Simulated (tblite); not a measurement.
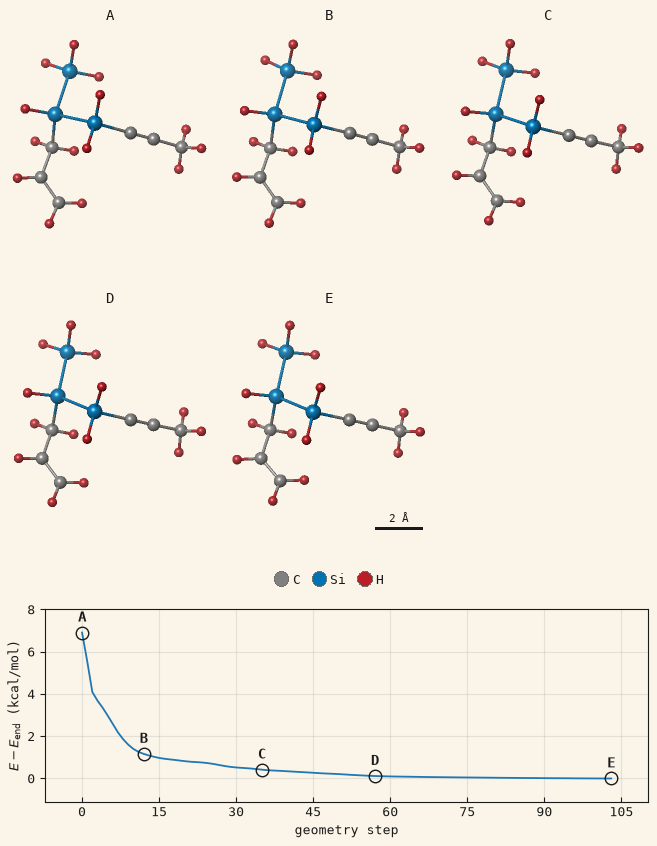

Frames of a relaxation of C$_{6}$H$_{14}$Si$_{3}$, marked on the history of the run. A ball-and-stick model, seen face on.

The calculation used GFN2-xTB geometry optimisation, gas phase in tblite. 

What happens along the run?

Answer. An H atom moves most after the best rigid fit: 0.46 Å. Largest moves by element: H 0.46 Å, C 0.32 Å, Si 0.26 Å. Among the contacts that change: C–Si 1.858 → 1.929 Å, Si–Si 2.283 → 2.321 Å, Si–Si 2.300 → 2.330 Å, C–Si 1.873 → 1.846 Å. Bond angles that change, for instance: Si–Si–Si 104.6° → 117.4°, C–Si–H 111.0° → 104.5°, Si–Si–H 109.5° → 115.2°. After 103 geometry steps the energy has fallen by 6.91 kcal/mol. The run took 2.3 s on 1 thread of Arm Neoverse N1, on a shared host. From step 0 to 12: an H atom moves most (0.18 Å), energy −5.74 kcal/mol. From step 12 to 35: an H atom moves most (0.19 Å), energy −0.75 kcal/mol. From step 35 to 57: an H atom moves most (0.23 Å), energy −0.30 kcal/mol. From step 57 to 103: an H atom moves most (0.20 Å), energy −0.12 kcal/mol.

```json
{"step": "0", "E − E(0), kcal/mol": "0.00"}
{"step": "1", "E − E(0), kcal/mol": "-1.35"}
{"step": "2", "E − E(0), kcal/mol": "-2.81"}
{"step": "3", "E − E(0), kcal/mol": "-3.22"}
{"step": "4", "E − E(0), kcal/mol": "-3.56"}
{"step": "5", "E − E(0), kcal/mol": "-3.93"}
{"step": "6", "E − E(0), kcal/mol": "-4.33"}
{"step": "7", "E − E(0), kcal/mol": "-4.73"}
{"step": "8", "E − E(0), kcal/mol": "-5.05"}
{"step": "9", "E − E(0), kcal/mol": "-5.31"}
{"step": "10", "E − E(0), kcal/mol": "-5.51"}
{"step": "15", "E − E(0), kcal/mol": "-5.93"}
{"step": "20", "E − E(0), kcal/mol": "-6.09"}
{"step": "25", "E − E(0), kcal/mol": "-6.19"}
{"step": "30", "E − E(0), kcal/mol": "-6.38"}
{"step": "34", "E − E(0), kcal/mol": "-6.46"}
{"step": "39", "E − E(0), kcal/mol": "-6.55"}
{"step": "44", "E − E(0), kcal/mol": "-6.62"}
{"step": "49", "E − E(0), kcal/mol": "-6.69"}
{"step": "54", "E − E(0), kcal/mol": "-6.75"}
{"step": "59", "E − E(0), kcal/mol": "-6.80"}
{"step": "64", "E − E(0), kcal/mol": "-6.82"}
{"step": "69", "E − E(0), kcal/mol": "-6.84"}
{"step": "74", "E − E(0), kcal/mol": "-6.85"}
{"step": "79", "E − E(0), kcal/mol": "-6.87"}
{"step": "83", "E − E(0), kcal/mol": "-6.88"}
{"step": "88", "E − E(0), kcal/mol": "-6.89"}
{"step": "93", "E − E(0), kcal/mol": "-6.89"}
{"step": "98", "E − E(0), kcal/mol": "-6.90"}
{"step": "103", "E − E(0), kcal/mol": "-6.91"}
```
